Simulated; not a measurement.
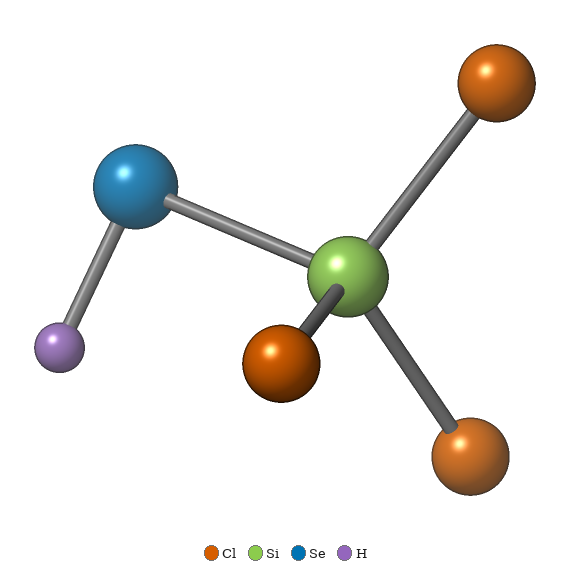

Starting geometry of the run.

Input file:

```yaml
crystal:
  periodic: [false, false, false]
  atoms:
    - {symbol: Cl, position_ang: [-0.791743, -0.970652, 1.721681]}
    - {symbol: Si, position_ang: [0.205718, -0.427518, 0.034736]}
    - {symbol: Cl, position_ang: [2.111846, -1.122517, 0.125561]}
    - {symbol: Cl, position_ang: [-0.753662, -1.294899, -1.534665]}
    - {symbol: Se, position_ang: [0.366661, 1.804576, -0.184859]}
    - {symbol: H, position_ang: [-1.096821, 1.947011, -0.208654]}
basis:
  gaussian: {orbitals: "6-31G*"}
hamiltonian: {xc: {name: BLYP}, dispersion: d3bj}
md: {timestep: 0.5 fs, n_steps: 50, ensemble: nve, temperature: 700, initial_velocities: maxwell_boltzmann, seed: 69}
```

Command:

```sh
dft run in.yaml --threads 4 --pin off --events-out ev --progress --plain --max-ram 10444MiB
```

What the program printed (its end):

```
mean field -110806.66245676 eV, -4072.0697378324 hartree, gradient 1.1e-5 eV, S^2 0.000000; 1 other end points of the search recorded, 0 dependent functions left out
the calculation of the forces begins
reference -110806.66280430 eV, -4072.0697506043 hartree; 50, 50 occupied and 63, 63 virtual orbitals, 1295 factors
md step    50: t =    25.00 fs  T =   456.5 K  F+E_penalty+E_count = -110807.29033641 eV  E_kin = 0.236043 eV  conserved = -110807.05429359 eV  (47 SCF iters)
Total energy: -110807.29068395 eV, -4072.0928247559 hartree
Atom 0 at    -0.876167    -1.062734     1.749051 Å, force     0.610612     0.241301    -0.653090 eV/Å
Atom 1 at     0.214600    -0.467553    -0.001612 Å, force    -0.214962     0.094273     0.676058 eV/Å
Atom 2 at     2.256208    -1.044099     0.180768 Å, force    -0.896409    -0.042996    -0.218945 eV/Å
Atom 3 at    -0.912178    -1.330958    -1.555197 Å, force     0.553918     0.102445     0.198015 eV/Å
Atom 4 at     0.408602     1.839567    -0.199102 Å, force    -1.461260    -0.127946    -0.049880 eV/Å
Atom 5 at    -1.163275     2.069849    -0.262149 Å, force     1.408102    -0.267077     0.047843 eV/Å
Dipole moment:    -0.091316     0.264119    -0.102511 e Å
```

The calculation finished and met its thresholds.

Run time: the calculation behind this (6 atoms in its input) needed 53 s of wall time on 4 threads of Intel Xeon at 2.8 GHz. The host was shared, so the time is rough. The program was a development build.
